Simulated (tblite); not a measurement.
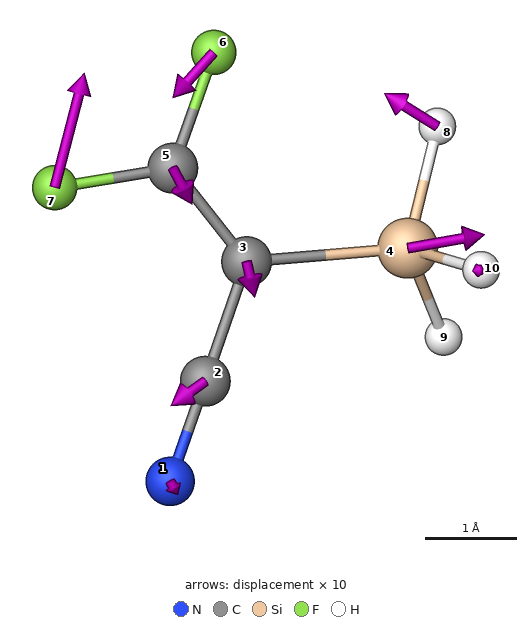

A relaxation of C3H3F2NSi. The starting structure is drawn; purple arrows show the displacements, magnified 10 times. The two geometries are superimposed by the best rigid fit.

Style: ball-and-stick. Shown at a tilt.

Computed with tblite, GFN2-xTB geometry optimisation, gas phase. 

Q: Describe the change and its energy.

A: The largest move after the best rigid fit is that of F7, 0.13 Å. By element the largest moves are F 0.13 Å, Si 0.09 Å, H 0.07 Å, C 0.05 Å, N 0.02 Å. Some distances before and after: C3–Si4 1.827 → 1.907 Å, Si4–H10 1.497 → 1.462 Å, C5–F6 1.358 → 1.326 Å, N1–C2 1.174 → 1.146 Å. Among the angles between lasting bonds that change: F6–C5–F7 118.9° → 109.0°, C3–C5–F7 120.0° → 126.7°, C3–Si4–H9 110.9° → 105.9°. Over 27 geometry steps the energy falls by 0.326 eV.

Run time: the GFN2-xTB geometry optimisation behind this (10 atoms in its input) took 0.14 s on one thread of Arm Neoverse V1, with a peak memory of 0.18 GiB. The host was shared, so the time is rough.
